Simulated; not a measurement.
# The band structure of 2H-LaI₂ monolayer by spin

2H-LaI₂ monolayer; a = 4.161 Å in the plane. A PBEsol calculation by the program (a plane-wave cutoff of 420 eV and 12 × 12 × 1 k-points). The cell of 3 atoms carries a moment of 1.00 μB. Zero is the Fermi level, the same for both spins.

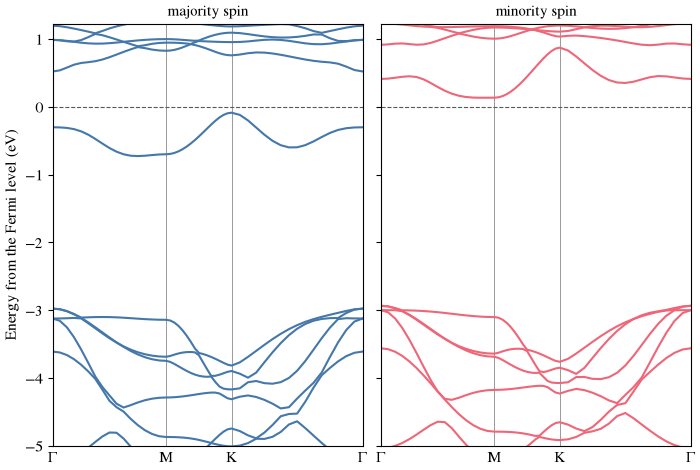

The majority spin has a gap of 0.61 eV at the Fermi level on these lines, from −0.09 to 0.52 eV. The minority spin has a gap of 3.07 eV at the Fermi level on these lines, from −2.94 to 0.13 eV. The bands are those of this one magnetic state; whether another order of the moments lies lower isn't tested here. Spin–orbit coupling is left out.

Run time: 14 s on 4 threads of Intel Xeon Platinum 8559C (Emerald Rapids), shared host (SCF, bands and DOS, PBEsol-D3(BJ), spin-polarised, LaI2, 3 atoms, k-mesh 12×12×1, cutoff 420 eV).
